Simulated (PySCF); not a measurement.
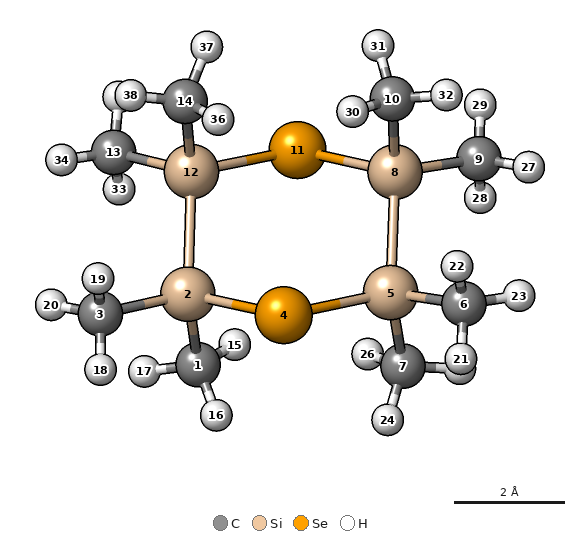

This is the input geometry for a relaxation of C8H24Se2Si4. A ball-and-stick model, seen face on.

The start comes from GFN2-xTB. Its atoms were then displaced at random by about 0.01 Å.

The calculation used PBE0-D3(BJ)/def2-SVP geometry optimisation, gas phase (PySCF 2.14.0, density-fitted response routines).

```xyz
38

C    -1.9033   -2.2399   -1.2425
Si   -1.9378   -1.0550    0.2670
C    -3.4809   -1.4167    1.3385
Se   -0.1126   -1.6282    1.6730
Si    1.7741   -1.2137    0.3862
C     3.1845   -1.5779    1.6182
C     1.8504   -2.4613   -1.0445
Si    1.9050    1.0399   -0.3359
C     3.3745    1.2941   -1.4758
C     2.0089    2.2681    1.1314
Se    0.0561    1.6258   -1.6710
Si   -1.8119    1.2271   -0.3294
C    -3.2925    1.7323   -1.4825
C    -1.7746    2.4021    1.1775
H    -1.2685   -1.8465   -2.0217
H    -1.5930   -3.2002   -0.9739
H    -2.9173   -2.2823   -1.6743
H    -3.5033   -2.4570    1.6344
H    -3.4367   -0.8397    2.2654
H    -4.4042   -1.1700    0.8248
H     3.1076   -2.6041    1.9723
H     3.1433   -0.9488    2.4762
H     4.1667   -1.4386    1.1326
H     1.5483   -3.4527   -0.7280
H     2.8609   -2.5279   -1.4498
H     1.1636   -2.1497   -1.8490
H     4.3091    1.0576   -0.9730
H     3.3112    0.6472   -2.3508
H     3.4165    2.3058   -1.8645
H     1.3229    2.0135    1.9079
H     1.7680    3.2793    0.8083
H     3.0225    2.2633    1.5139
H    -3.2777    1.1218   -2.3616
H    -4.2158    1.6022   -0.9652
H    -3.1756    2.7656   -1.7959
H    -1.1378    1.9832    1.9658
H    -1.3527    3.3979    0.9193
H    -2.7382    2.5291    1.5735
```

### Where does the relaxation end?

H32 moves most after the best rigid fit: 0.32 Å. By element the largest moves are H 0.32 Å, C 0.18 Å, Se 0.13 Å, Si 0.09 Å. Some distances before and after: Si2–Se4 2.374 → 2.304 Å, Si12–C13 1.943 → 1.886 Å, C1–H16 1.044 → 1.101 Å, C14–H38 1.049 → 1.102 Å. Among the angles between lasting bonds that change: C10–Si8–Se11 108.5° → 112.7°, Se4–Si5–C7 109.4° → 112.7°, Se4–Si5–Si8 112.6° → 109.4°. After 10 geometry steps the energy has fallen by 11.2 kcal/mol.

Step by step:

| step | E − E(0), kcal/mol |
| --- | --- |
| 0 | 0.00 |
| 1 | -10.38 |
| 2 | -10.88 |
| 3 | -11.00 |
| 4 | -11.05 |
| 5 | -11.10 |
| 6 | -11.14 |
| 7 | -11.17 |
| 8 | -11.20 |
| 9 | -11.21 |
| 10 | -11.21 |

The structure at the end:

```xyz
38

C    -1.9514   -2.1730   -1.1733
Si   -1.8638   -1.0280    0.3168
C    -3.3623   -1.3058    1.4269
Se   -0.0922   -1.5073    1.7098
Si    1.7577   -1.2034    0.3708
C     3.1915   -1.6230    1.5216
C     1.7770   -2.3573   -1.1145
Si    1.8668    1.0328   -0.3088
C     3.3739    1.3265   -1.4028
C     1.9340    2.1699    1.1883
Se    0.1014    1.5117   -1.7097
Si   -1.7536    1.2033   -0.3791
C    -3.1819    1.6038   -1.5441
C    -1.7914    2.3684    1.0972
H    -1.1678   -1.9344   -1.9064
H    -1.8452   -3.2262   -0.8719
H    -2.9289   -2.0479   -1.6679
H    -3.3839   -2.3442    1.7942
H    -3.3391   -0.6352    2.2993
H    -4.2936   -1.1177    0.8688
H     3.1065   -2.6610    1.8804
H     3.2082   -0.9577    2.3980
H     4.1509   -1.5199    0.9891
H     1.5790   -3.3964   -0.8094
H     2.7685   -2.3161   -1.5948
H     1.0263   -2.0603   -1.8605
H     4.2995    1.1233   -0.8402
H     3.3566    0.6723   -2.2878
H     3.4036    2.3715   -1.7499
H     1.1333    1.9352    1.9036
H     1.8416    3.2249    0.8872
H     2.9001    2.0363    1.7024
H    -3.1817    0.9336   -2.4169
H    -4.1449    1.4927   -1.0203
H    -3.1042    2.6408   -1.9074
H    -1.0645    2.0661    1.8646
H    -1.5715    3.4028    0.7911
H    -2.7950    2.3447    1.5526
```

The end point in the same view:

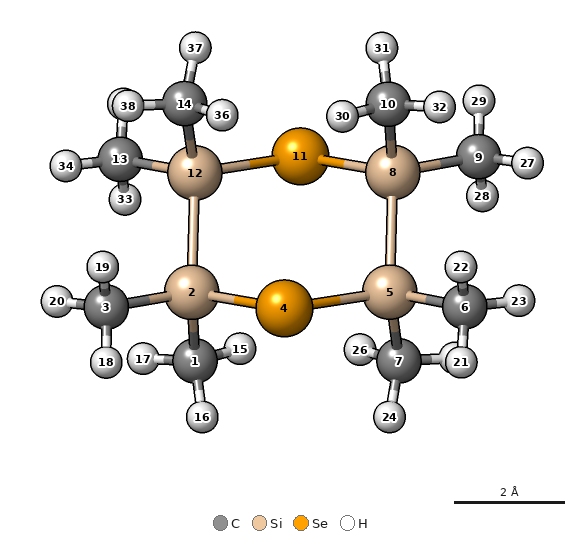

Run time: the PBE0-D3(BJ)/def2-SVP geometry optimisation behind this (38 atoms in its input) took 22 min of wall time on 2 threads of Intel Xeon Platinum 8259CL, with a peak memory of 3.8 GiB. The host was shared, so the time is rough.
